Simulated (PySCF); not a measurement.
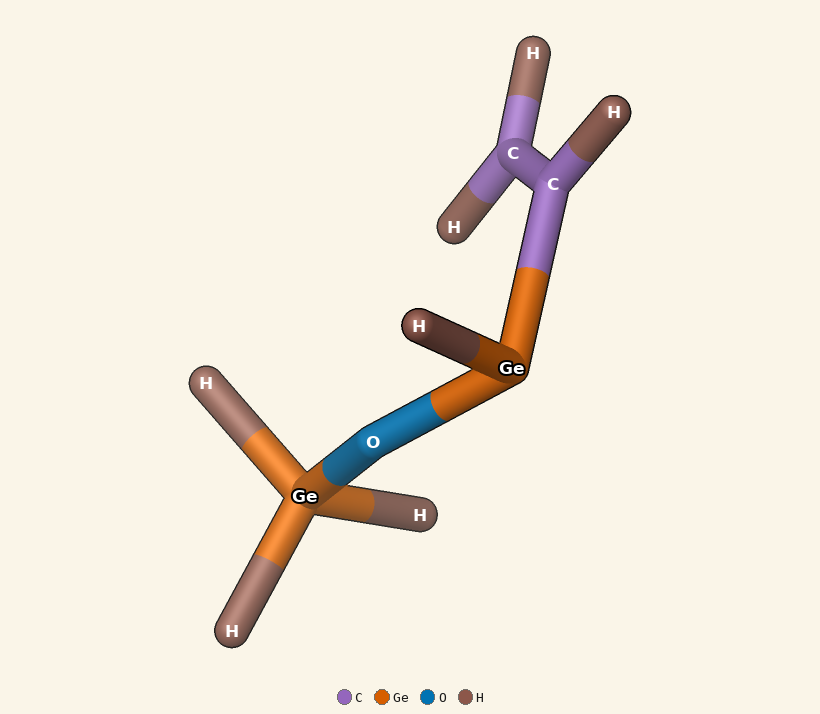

The species is neutral and a spin doublet. Computed geometry: GFN2-xTB optimisation. No frequency run is at hand to confirm it as a minimum. Level of theory: UKS B3LYP, def2-TZVP-core on Ge, pcH-1 on C H O, non-relativistic (PySCF 2.14.0).

What is the ⟨S²⟩ of the determinant?

0.753.

Estimate the isotropic g value.

2.00382.

The geometry is semi-empirical. Around Ge such bond lengths and angles can be off by a tenth of an ångström or more and by several degrees, and values that hang on the shape move with them.

Time and hardware: the PySCF run behind this (12 atoms in its input) needed 4.5 min on one thread of Arm Neoverse V1, with a peak memory of 1.2 GiB. The host was shared with other jobs.
